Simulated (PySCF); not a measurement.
# C3H9BOSi (SMILES BC[SiH2]OC=C): what the fields show

```yaml
atoms:
  - { symbol: B, position_ang: [-2.5853, -0.3948, -0.2429] }
  - { symbol: C, position_ang: [-1.8229, 0.2035, 0.9614] }
  - { symbol: Si, position_ang: [0.0012, -0.3383, 0.8313] }
  - { symbol: O, position_ang: [0.5119, 0.3437, -0.5561] }
  - { symbol: C, position_ang: [1.7029, 0.3521, -1.1792] }
  - { symbol: C, position_ang: [2.7946, -0.2789, -0.7882] }
  - { symbol: H, position_ang: [-2.9966, -1.4904, -0.1853] }
  - { symbol: H, position_ang: [-2.7331, 0.2212, -1.2269] }
  - { symbol: H, position_ang: [-1.8351, 1.2911, 1.0058] }
  - { symbol: H, position_ang: [-2.1567, -0.1753, 1.9250] }
  - { symbol: H, position_ang: [0.7630, 0.1904, 1.9711] }
  - { symbol: H, position_ang: [0.1648, -1.7953, 0.7923] }
  - { symbol: H, position_ang: [1.6791, 0.9563, -2.0793] }
  - { symbol: H, position_ang: [3.7023, -0.2131, -1.3574] }
  - { symbol: H, position_ang: [2.8055, -0.8753, 0.1064] }
```

Geometry: GFN2-xTB.

Computed with PySCF 2.14.0, PBE0/pcSseg-1, SCF density, gas phase, non-relativistic.

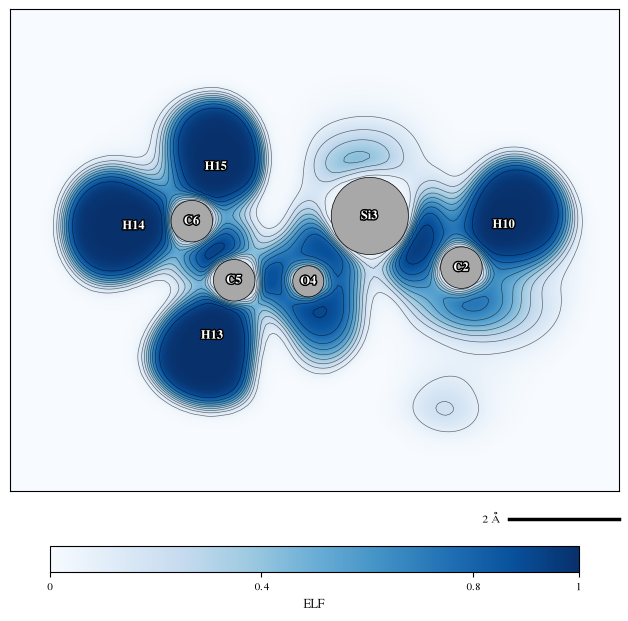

Figure 1. ELF on the plane of atoms Si3, O4 and C5. Grey discs cover the atomic cores.

Question: Read the bonding off the picture.

Answer: The section cuts through C, Si, O and H sites. C–C (1.32 Å): the ELF peaks at about 0.95 between the atoms: a multiple bond. C–O (1.34 Å): the ELF peaks at about 0.85 between the atoms: a polar covalent bond. Si–O (1.63 Å): the ELF peaks at about 0.85 between the atoms (a polar covalent bond). C–Si (1.91 Å): the ELF peaks at about 0.95 between the atoms, as expected for a shared electron pair. C–H (1.07 Å): the ELF climbs to about 1 towards the hydrogen, as it does in any bond to H: an ordinary covalent bond to hydrogen. The ELF also peaks beside O4, away from the bonds: lone-pair regions.

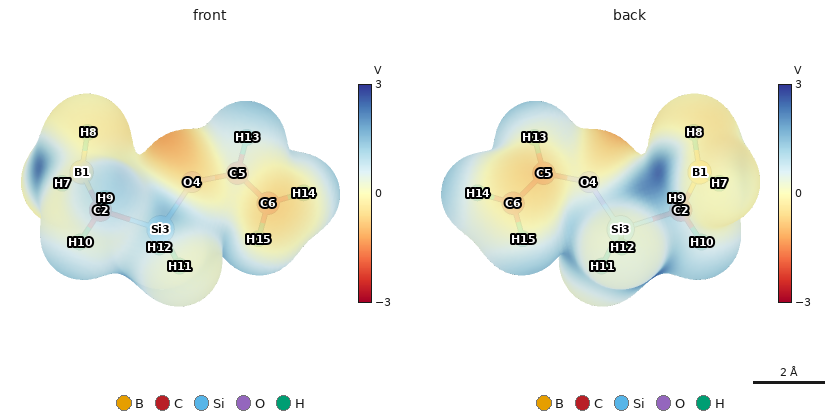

Figure 2. The electrostatic potential painted on the density surface at 0.004 e/bohr³, seen from the front and from behind; the colour scale runs from red (negative) to blue (positive).

Question: Which sites attract a positive test charge, and which a negative one?

Answer: A positive charge is drawn to the negative regions and a negative charge to the positive ones. The most negative region (about −1.1 V) lies over O4, the most positive (about +2.3 V) over B1 and Si3. O4 is a likely acceptor of a hydrogen bond.

Question: How polar is the molecule by this calculation?

Answer: Its dipole moment is 0.94 D.

Timing: the PBE0/pcSseg-1 NMR shielding run behind this (15 atoms in its input) took 42 s of wall time on one thread of Arm Neoverse N1, with a peak memory of 0.71 GiB. The host was shared with other jobs, which can slow a run.
